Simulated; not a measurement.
```sh
dft run in.yaml --threads 2 --pin off --events-out ev --progress --plain --max-ram 4352MiB
```

```yaml
crystal:
  periodic: [false, false, false]
  atoms:
    - {symbol: C, position_ang: [1.478029, 0.149060, 0.658945]}
    - {symbol: Cl, position_ang: [-0.000774, -0.000080, -0.000344]}
    - {symbol: H, position_ang: [-0.908946, -1.036687, -0.017396]}
    - {symbol: H, position_ang: [-0.780559, 0.866291, -0.735841]}
basis:
  gaussian: {orbitals: def2-TZVPP}
total_charge: 1
hamiltonian: {xc: {name: wB97M-V}}
```

Describe the molecule in this file.

Formula CH2Cl(+). The point group is C2v. All atoms lie on one plane. Coordination: 1 Cl trigonal planar.

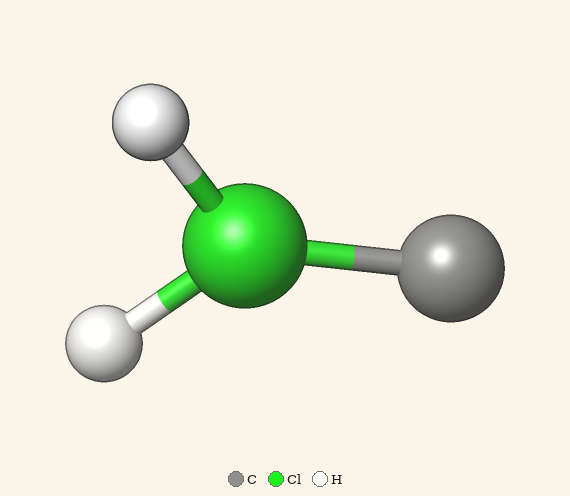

Time and hardware: the wB97M-V/def2-TZVPP run behind this (4 atoms in its input) took 1.9 s (wall time) on 2 threads of Arm Neoverse V2. The host was shared, and the program was a development build.
